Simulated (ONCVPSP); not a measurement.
**Pseudopotential generation for lutetium: ONCV, BLYP**

Task: generate the file, and judge it by its errors in other configurations, its logarithmic derivatives, its ghosts and its cutoff.

The numbers are computed with ONCVPSP 4.0.1 (BLYP, scalar-relativistic, spin-unpolarised reference atom).

### Step 1. The atom and the settings

Typed settings, in words:

```
element                 : lutetium (Lu, Z = 71)
type                    : optimised norm-conserving Vanderbilt (ONCV)
frozen core             : [Kr] 4d10
valence charge          : 25
reference configuration : 4f14 5s2 5p6 5d1 6s1 (charge +1)
partial waves           : 5s+6s: rc 2.20 bohr, ncon 4, nbas 8, qcut 6.9 1/bohr, 2 projectors; 5p: rc 1.80 bohr, ncon 4, nbas 7, qcut 6.7 1/bohr, 2 projectors, debl 1.7 Ha; 5d: rc 2.20 bohr, ncon 4, nbas 7, qcut 5.2 1/bohr, 2 projectors, debl 3.2 Ha; 4f: rc 0.65 bohr, ncon 3, nbas 7, qcut 29.7 1/bohr, local
local potential         : the f channel
core correction         : Teter function, fcfact 3.25, rcfact 1.4
```

An earlier all-electron run gives the scale for the radii.

All-electron outer shells of the reference configuration (BLYP, scalar-relativistic, ld1.x):

| shell | level (eV) | outermost node (bohr) | outermost maximum (bohr) |
| --- | --- | --- | --- |
| 4d | -198.37 | 0.23 | 0.48 |
| 5s | -67.61 | 0.57 | 1.04 |
| 5p | -38.20 | 0.61 | 1.19 |
| 4f | -16.13 | – | 0.47 |
| 6s | -10.24 | 1.41 | 2.89 |
| 5d | -7.83 | 0.68 | 1.80 |
| 6p | -6.01 | 1.71 | 3.81 |

### Step 2. The generation run

Lu.dat

```
# ATOM AND REFERENCE CONFIGURATION
# atsym  z   nc   nv     iexc    psfile
  Lu 71.00    9    5  -106131      upf
#
#   n    l    f
    1    0    2.00
    2    0    2.00
    2    1    6.00
    3    0    2.00
    3    1    6.00
    3    2   10.00
    4    0    2.00
    4    1    6.00
    4    2   10.00
    4    3   14.00
    5    0    2.00
    5    1    6.00
    5    2    1.00
    6    0    1.00
#
# PSEUDOPOTENTIAL AND OPTIMIZATION
# lmax
    3
#
#   l,   rc,      ep,       ncon, nbas, qcut
    0    2.20    0.00    4    8    6.90
    1    1.80    0.00    4    7    6.70
    2    2.20    0.00    4    7    5.20
    3    0.65    0.00    3    7   29.70
#
# LOCAL POTENTIAL
# lloc, lpopt,  rc(5),   dvloc0
    3    5    0.65    0.00
#
# VANDERBILT-KLEINMAN-BYLANDER PROJECTORs
# l, nproj, debl
    0    2    0.40
    1    2    1.70
    2    2    3.20
    3    0    3.80
#
# MODEL CORE CHARGE
# icmod, fcfact, rcfact
    3    3.25    1.40
#
# LOG DERIVATIVE ANALYSIS
# epsh1, epsh2, depsh
   -4.00    5.00    0.02
#
# OUTPUT GRID
# rlmax, drl
    6.00    0.01
#
# TEST CONFIGURATIONS
# ncnf
    4
# nvcnf
#   n    l    f
    5
    4    3   14.00
    5    0    2.00
    5    1    6.00
    5    2    1.00
    6    0    2.00
#
    5
    4    3   14.00
    5    0    2.00
    5    1    6.00
    5    2    1.00
    6    0    0.00
#
    5
    4    3   14.00
    5    0    2.00
    5    1    6.00
    5    2    0.00
    6    0    0.00
#
    5
    4    3   14.00
    5    0    2.00
    5    1    5.00
    5    2    1.00
    6    0    2.00
#
```

Launch:

```console
$ oncvpsp.x < Lu.dat > Lu.out
```

The output, Lu.out (without the consistency checks and plot data):

```text
ONCVPSP  (Optimized Norm-Conservinng Vanderbilt PSeudopotential)
scalar-relativistic version 4.0.1

#   n    l    f        energy (Ha)
    1    0    2.00    -2.3247624E+03
    2    0    2.00    -3.9593139E+02
    2    1    6.00    -3.4832944E+02
    3    0    2.00    -8.9905305E+01
    3    1    6.00    -7.5624436E+01
    3    2   10.00    -5.8486782E+01
    4    0    2.00    -1.8083071E+01
    4    1    6.00    -1.3397769E+01
    4    2   10.00    -7.2899930E+00
    4    3   14.00    -5.9295894E-01
    5    0    2.00    -2.4845090E+00
    5    1    6.00    -1.4038923E+00
    5    2    1.00    -2.8767462E-01
    6    0    1.00    -3.7615434E-01

Reference configufation results
  iterations    46
  all-electron total energy (Ha)   -1.45639791D+04

Begin loop to  construct optimized pseudo wave functions
and semi-local pseudopoentials for all angular momenta

Calculating optimized projector #   1

 for l=   0

    Fraction of norm inside rc  0.983485
    Optimizing pswf for qcut=   6.89 a_B^-1,  ecut=  23.75 Ha
    Residual kinetic energy error=  1.60D-08 Ha

    Energy error per electron        Cutoff
         Ha          eV             Ha
         0.01000     0.27211        7.70
         0.00100     0.02721       12.60
         0.00010     0.00272       15.75
         0.00001     0.00027       18.29

Calculating optimized projector #   2

 for l=   0

    Fraction of norm inside rc  0.129780
    Optimizing pswf for qcut=   6.89 a_B^-1,  ecut=  23.75 Ha
    Residual kinetic energy error=  5.34D-08 Ha

    Energy error per electron        Cutoff
         Ha          eV             Ha
         0.01000     0.27211        4.14
         0.00100     0.02721       12.28
         0.00010     0.00272       16.03
         0.00001     0.00027       18.89

   Wellstate for l =  1  n =  7
     eigenvalue =   0.2961
     asymptotic potential =   0.7961
     half-point radius =  6.6919

Calculating optimized projector #   1

 for l=   1

    Fraction of norm inside rc  0.814457
    Optimizing pswf for qcut=   6.70 a_B^-1,  ecut=  22.47 Ha
    Residual kinetic energy error=  1.70D-05 Ha

    Energy error per electron        Cutoff
         Ha          eV             Ha
         0.01000     0.27211        6.94
         0.00100     0.02721       15.38
         0.00010     0.00272       19.51
         0.00001     0.00027       28.59

Calculating optimized projector #   2

 for l=   1

    Fraction of norm inside rc  0.042048
    Optimizing pswf for qcut=   6.70 a_B^-1,  ecut=  22.47 Ha
    Residual kinetic energy error=  1.33D-05 Ha

    Energy error per electron        Cutoff
         Ha          eV             Ha
         0.01000     0.27211        5.60
         0.00100     0.02721       10.03
         0.00010     0.00272       18.65
         0.00001     0.00027       23.57

   Wellstate for l =  2  n =  8
     eigenvalue =   2.9123
     asymptotic potential =   3.4123
     half-point radius =  4.3185

Calculating optimized projector #   1

 for l=   2

    Fraction of norm inside rc  0.465281
    Optimizing pswf for qcut=   5.20 a_B^-1,  ecut=  13.51 Ha
    Residual kinetic energy error=  5.34D-05 Ha

    Energy error per electron        Cutoff
         Ha          eV             Ha
         0.01000     0.27211        7.75
         0.00100     0.02721       10.57
         0.00010     0.00272       13.02
         0.00001     0.00027       28.17

Calculating optimized projector #   2

 for l=   2

    Fraction of norm inside rc  0.118557
    Optimizing pswf for qcut=   5.20 a_B^-1,  ecut=  13.51 Ha
    Residual kinetic energy error=  7.67D-04 Ha

    Energy error per electron        Cutoff
         Ha          eV             Ha
         0.01000     0.27211       10.21
         0.00100     0.02721       13.19
         0.00010     0.00272       20.24
         0.00001     0.00027       39.04

Calculating optimized projector #   1

 for l=   3

    Fraction of norm inside rc  0.535252
    Optimizing pswf for qcut=  29.69 a_B^-1,  ecut= 440.77 Ha
    Residual kinetic energy error=  1.50D-06 Ha

    Energy error per electron        Cutoff
         Ha          eV             Ha
         0.01000     0.27211      277.44
         0.00100     0.02721      323.46
         0.00010     0.00272      361.38
         0.00001     0.00027      391.96

Construct Vanderbilt / Kleinmman-Bylander projectors

B matrix Hermiticity error, ll=   0
   1   2    2.3811E-04

  Orthonormal projector coefficients  5.1212E+01  1.9881E+00

B matrix Hermiticity error, ll=   1
   1   2   -1.4237E-04

  Orthonormal projector coefficients  2.8853E+01  1.1633E+00

B matrix Hermiticity error, ll=   2
   1   2    1.5806E-04

  Orthonormal projector coefficients  1.7408E+01  1.1609E+00

Model core correction analysis
  based on d2Exc/dn_idn_j

d2excae - all-electron derivatives

   -2.075591D-02   -1.145968D-02   -8.422877D-03   -2.819278D-03
   -1.293031D-03
   -1.145955D-02   -2.509148D-02   -2.200365D-02   -8.399611D-03
   -2.267360D-03
   -8.422763D-03   -2.200362D-02   -2.247491D-02   -1.225373D-02
   -4.223222D-03
   -2.819196D-03   -8.399457D-03   -1.225348D-02   -1.894451D-02
   -1.872478D-02
   -1.292875D-03   -2.267035D-03   -4.222126D-03   -1.872009D-02
   -2.827577D-02

d2excps - pseudofunction derivatives with no core correction

   -4.006716D-02   -1.938888D-02   -1.099624D-02   -2.971638D-03
   -1.977410D-03
   -1.938891D-02   -2.315346D-02   -2.117118D-02   -8.237933D-03
   -2.223975D-03
   -1.099615D-02   -2.117107D-02   -2.315594D-02   -1.265672D-02
   -4.198297D-03
   -2.971555D-03   -8.237763D-03   -1.265648D-02   -1.918515D-02
   -1.873481D-02
   -1.977273D-03   -2.223510D-03   -4.197202D-03   -1.873012D-02
   -2.827631D-02

rms 2nd derivative error    4.556074E-03

rmatch, rhocmatch    0.7188   34.4109

Teter function model core charge with specified parameters

d2excps - pseudofunction derivatives with core correction

   -3.035097D-02   -1.543154D-02   -9.479843D-03   -2.814226D-03
   -1.610958D-03
   -1.543150D-02   -2.071830D-02   -1.948817D-02   -7.965246D-03
   -2.041404D-03
   -9.479741D-03   -1.948806D-02   -2.194959D-02   -1.241309D-02
   -4.087836D-03
   -2.814143D-03   -7.965057D-03   -1.241283D-02   -1.911622D-02
   -1.872143D-02
   -1.610806D-03   -2.041072D-03   -4.086738D-03   -1.871675D-02
   -2.825909D-02

rms 2nd derivative error    2.519579E-03

Pseudoatom total energy -276.541876

Diagnostic tests using Vanderbilt-Kleinman-Bylander pseudopotentials
  1 or more projectors used as specified by nproj input data

   l    rcore       rmatch      e in        delta e   norm test  slope test

   0   2.2000922   2.2668917  -2.4845090   0.0000020   1.0002076   1.0001923
   0   2.2000922   2.2668917  -0.3761543   0.0000011   1.0000221   1.0000169

   1   1.8059575   1.8607902  -1.4038923  -0.0000035   1.0001167   1.0001272
   1   1.8059575   1.8607902   0.2961077   0.0000102   1.0003277   1.0003277

   2   2.2000922   2.2668917  -0.2876746   0.0000012   1.0000287   1.0000339
   2   2.2000922   2.2668917   2.9123254   0.0000633   1.0001881   1.0001881

   3   0.6532069   0.6730397  -0.5929589   0.0004562   1.0000639   0.9997340

 Testing for bound ghosts
   n   l    E NL Schr. Eq   E Basis Diag.   E Cutoff

       0                      -65.137084     54.84  WARNING - GHOST(-)
       0                       -8.242787     54.84  WARNING - GHOST(-)
   1   0       -2.484507       -2.483105     54.84
   2   0       -0.376153       -0.365497     54.84

       1                      -42.352459     68.40  WARNING - GHOST(-)
   2   1       -1.403896       -1.403300     68.40

       2                      -14.598807     53.17  WARNING - GHOST(-)
   3   2       -0.287673       -0.283452     53.17

 Testing for highly-localized positive-energy ghosts
       l    <radius>/rc     E Basis Diag.   E Cutoff

Test configuration 0

   n   l     f        eae           eps        diff
   1   0  2.0000-2324.76236564
   2   0  2.0000 -395.93138604
   2   1  6.0000 -348.32944467
   3   0  2.0000  -89.90530533
   3   1  6.0000  -75.62443615
   3   2 10.0000  -58.48678211
   4   0  2.0000  -18.08307104
   4   1  6.0000  -13.39776887
   4   2 10.0000   -7.28999304
   4   3 14.0000   -0.59295894   -0.59250273    4.56D-04
   5   0  2.0000   -2.48450905   -2.48450703    2.02D-06
   5   1  6.0000   -1.40389230   -1.40389578   -3.48D-06
   5   2  1.0000   -0.28767462   -0.28767346    1.16D-06
   6   0  1.0000   -0.37615434   -0.37615325    1.09D-06

    Total energies and differences
      AE_ref= -1.45639791D+04  AE_tst= -1.45639791D+04  dif=  0.00D+00
      PS_ref= -2.76541876D+02  PS_tst= -2.76541876D+02  dif=  6.25D-13
      PSP excitation error= -6.25D-13

Test configuration 1

   n   l     f        eae           eps        diff
   1   0  2.0000-2324.51201004
   2   0  2.0000 -395.68239339
   2   1  6.0000 -348.08037333
   3   0  2.0000  -89.65678262
   3   1  6.0000  -75.37590393
   3   2 10.0000  -58.23825716
   4   0  2.0000  -17.83437708
   4   1  6.0000  -13.14903053
   4   2 10.0000   -7.04125015
   4   3 14.0000   -0.34431763   -0.34292043    1.40D-03
   5   0  2.0000   -2.23561111   -2.23547236    1.39D-04
   5   1  6.0000   -1.15532541   -1.15543558   -1.10D-04
   5   2  1.0000   -0.05970772   -0.05977220   -6.45D-05
   6   0  2.0000   -0.16653887   -0.16651440    2.45D-05

    Total energies and differences
      AE_ref= -1.45639791D+04  AE_tst= -1.45642476D+04  dif= -2.68D-01
      PS_ref= -2.76541876D+02  PS_tst= -2.76810413D+02  dif= -2.69D-01
      PSP excitation error=  5.94D-05

Test configuration 2

   n   l     f        eae           eps        diff
   1   0  2.0000-2325.06059210
   2   0  2.0000 -396.22761419
   2   1  6.0000 -348.62580793
   3   0  2.0000  -90.20035673
   3   1  6.0000  -75.91950712
   3   2 10.0000  -58.78191051
   4   0  2.0000  -18.37850820
   4   1  6.0000  -13.69333364
   4   2 10.0000   -7.58565340
   4   3 14.0000   -0.88839153   -0.88911088   -7.19D-04
   5   0  2.0000   -2.78041611   -2.78045961   -4.35D-05
   5   1  6.0000   -1.69798010   -1.69782243    1.58D-04
   5   2  1.0000   -0.55523342   -0.55509771    1.36D-04

    Total energies and differences
      AE_ref= -1.45639791D+04  AE_tst= -1.45634866D+04  dif=  4.92D-01
      PS_ref= -2.76541876D+02  PS_tst= -2.76049238D+02  dif=  4.93D-01
      PSP excitation error= -1.63D-04

Test configuration 3

   n   l     f        eae           eps        diff
   1   0  2.0000-2325.49795918
   2   0  2.0000 -396.66621259
   2   1  6.0000 -349.06455951
   3   0  2.0000  -90.63440335
   3   1  6.0000  -76.35360499
   3   2 10.0000  -59.21670406
   4   0  2.0000  -18.81360571
   4   1  6.0000  -14.12900557
   4   2 10.0000   -8.02218378
   4   3 14.0000   -1.32442742   -1.32222198    2.21D-03
   5   0  2.0000   -3.21758897   -3.21629871    1.29D-03
   5   1  6.0000   -2.12461897   -2.12480996   -1.91D-04

    Total energies and differences
      AE_ref= -1.45639791D+04  AE_tst= -1.45627511D+04  dif=  1.23D+00
      PS_ref= -2.76541876D+02  PS_tst= -2.75313540D+02  dif=  1.23D+00
      PSP excitation error= -3.50D-04

Test configuration 4

   n   l     f        eae           eps        diff
   1   0  2.0000-2324.98237039
   2   0  2.0000 -396.13829815
   2   1  6.0000 -348.53797199
   3   0  2.0000  -90.10048570
   3   1  6.0000  -75.81987777
   3   2 10.0000  -58.68291659
   4   0  2.0000  -18.28186614
   4   1  6.0000  -13.59793462
   4   2 10.0000   -7.49144889
   4   3 14.0000   -0.79019539   -0.78767174    2.52D-03
   5   0  2.0000   -2.67157048   -2.67326915   -1.70D-03
   5   1  5.0000   -1.57109033   -1.57317530   -2.08D-03
   5   2  1.0000   -0.38354907   -0.38405684   -5.08D-04
   6   0  2.0000   -0.42501472   -0.42489043    1.24D-04

    Total energies and differences
      AE_ref= -1.45639791D+04  AE_tst= -1.45628937D+04  dif=  1.09D+00
      PS_ref= -2.76541876D+02  PS_tst= -2.75454014D+02  dif=  1.09D+00
      PSP excitation error= -2.45D-03
```

Wall time 6.1 s (1 thread, shared host).

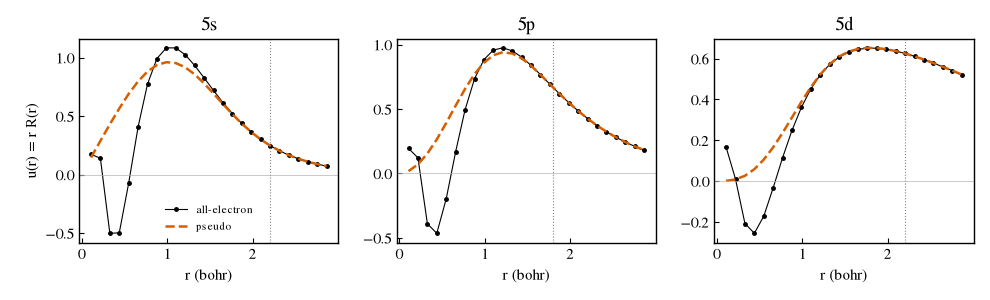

Bound waves of the atom and their pseudo partners (5s, 5p, 5d), with the matching radii dotted. The curves join 26 sampled radii, too few to resolve the innermost nodes.

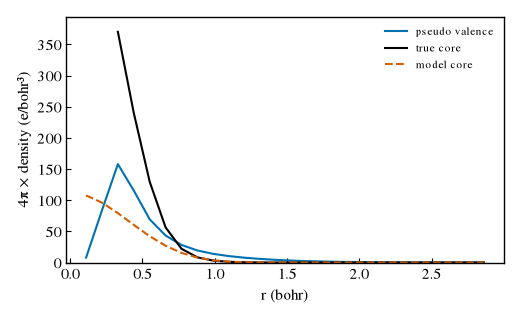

Valence density, true core and model core. The true core is left out near the nucleus, where the program caps it.

### Step 3. The configuration tests of the same run

Excitation and ionisation energies from 4f14 5s2 5p6 5d1 6s1, with the error of the potential.

| valence configuration | charge | ΔE all-electron (eV) | error AE − PS (meV) |
| --- | --- | --- | --- |
| 4f14 5s2 5p6 5d1 6s2 | 0 | -7.306 | +1.6 |
| 4f14 5s2 5p6 5d1 6s0 | +2 | 13.401 | -4.4 |
| 4f14 5s2 5p6 5d0 6s0 | +3 | 33.415 | -9.5 |
| 4f14 5s2 5p5 5d1 6s2 | +1 | 29.536 | -67 |

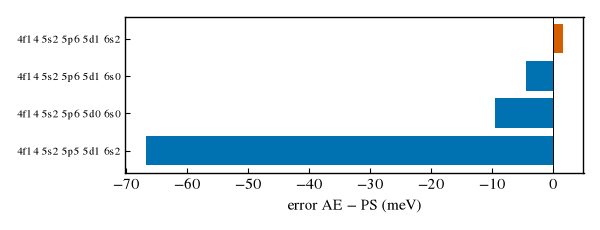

Error of the potential in each test configuration.

### Step 4. Logarithmic derivatives

Taken from the files of the generation run. The phase is arctan(r·R′/R) of the radial function R, unwrapped, with energies in Ha. A pole is an energy at which the radial function vanishes at the test radius. The pseudo phase is shifted by a multiple of π to meet the all-electron one at the reference energy. Levels narrower than the energy grid can be missing from the poles. The last column is the largest difference on the grid between −0.5 and +0.5 Ha.

| channel | radius (bohr) | reference (Ha) | poles AE | poles PS | window around the reference with phases within 0.05 rad (Ha) | largest difference near zero (rad) |
| --- | --- | --- | --- | --- | --- | --- |
| s | 2.23 | -0.38 | -2.38, 2.67 | -2.38, 2.65 | below 4.8 | 0.000 |
| p | 1.83 | -1.40 | -0.57 | -0.57 | the whole range | 0.000 |
| d | 2.23 | -0.29 | 0.60 | 0.60 | the whole range | 0.000 |
| f | 0.66 | -0.59 | none | none | the whole range | 0.001 |

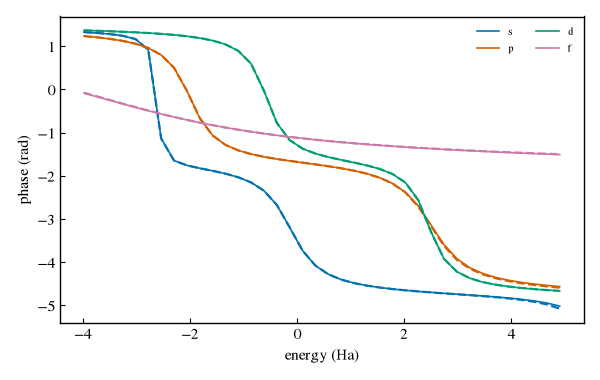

All-electron (solid) and pseudo (dashed) phases against energy.

### Step 5. Plane-wave cutoff and ghosts

From the same output: the cutoffs (Ha) at which the residual kinetic energy of the hardest occupied pseudo-wave falls to 1 and 0.1 mHa per electron are 323 Ha and 361 Ha.

The program's own ghost test: GHOST(-) flagged for s at -1772.5 eV, s at -224.3 eV, p at -1152.5 eV, d at -397.3 eV; no localised positive-energy state flagged.

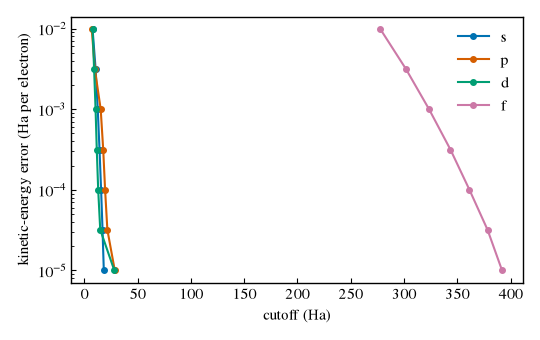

Convergence profile of the first projector's wave in each channel.

### Step 6. Outcome

| quantity | value |
| --- | --- |
| cutoffs for 1 and 0.1 mHa per electron, occupied waves | 323 Ha and 361 Ha |
| bound ghosts | s at -1772.47 eV, s at -224.30 eV, p at -1152.47 eV, d at -397.25 eV |
| GHOST(+) flags | none at low energy |
| largest miss of a reference level | 12 meV (4f) |
| largest test error (AE − PS) | -67 meV, for 4f14 5s2 5p5 5d1 6s2 |
| largest phase difference near zero energy, channels read | 0.001 rad |
| rms error of d²Exc/dn², without and with the model core | 4.56 and 2.52 mHa |

**Reading.** It has a bound ghost (s, p, d), a state that the atom doesn't have, and that rules the file out. By total energies transferability is fair: the largest error is 67 meV on 29.5 eV, for 4f14 5s2 5p5 5d1 6s2. The potential is very hard: the looser tolerance needs 323 Ha. At the looser tolerance the 4f wave is the slowest; 5p needs 15 Ha. Near zero energy the phases of the channels with partial waves agree within 0.001 rad. All of this concerns the isolated atom, not yet a solid.
